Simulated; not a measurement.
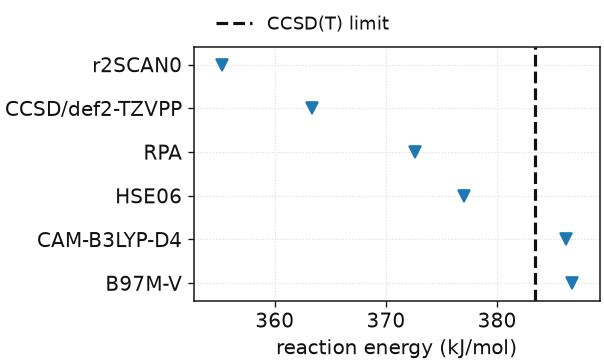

Electronic reaction energy of CH₇AsOSi (CO[AsH][SiH3]) → CH₂ ([CH2]) [triplet] + SiAsH₅O (O[AsH][SiH3]) (SMILES in brackets) at several levels (functionals in def2-TZVPP unless a basis is named), isolated molecules at PBE0-D4 triple-zeta geometries, minima by their frequencies, no zero-point or thermal terms. The line is frozen-core CCSD(T) at the basis limit (MP2 extrapolated from triple and quadruple zeta, plus CCSD(T) less MP2 in a smaller set). RPA holds a correlation term that converges slowly with the basis, so part of the distance to the limit is basis error. No dispersion term is added to r2SCAN0 and HSE06. The distance of CCSD/def2-TZVPP to the limit includes basis error. The limit lies 8.9 kJ/mol from CCSD(T)/def2-TZVPP, so the line itself is uncertain by a part of that.

Q: What range do the values span, the line included?

A: From 355.2 kJ/mol (r2SCAN0) to 386.7 kJ/mol (B97M-V).

Q: Which level comes closest to the line (CCSD(T) limit), and which misses most?

A: Closest CAM-B3LYP-D4 (386.2 kJ/mol), against 383.4 kJ/mol; farthest r2SCAN0 (355.2 kJ/mol).

Caveats: no scalar relativity up to krypton; outer-core shells are correlated without core-valence functions, which makes the correlated values less sure; one conformer of each flexible molecule; other spin states of the triplet species weren't compared here.
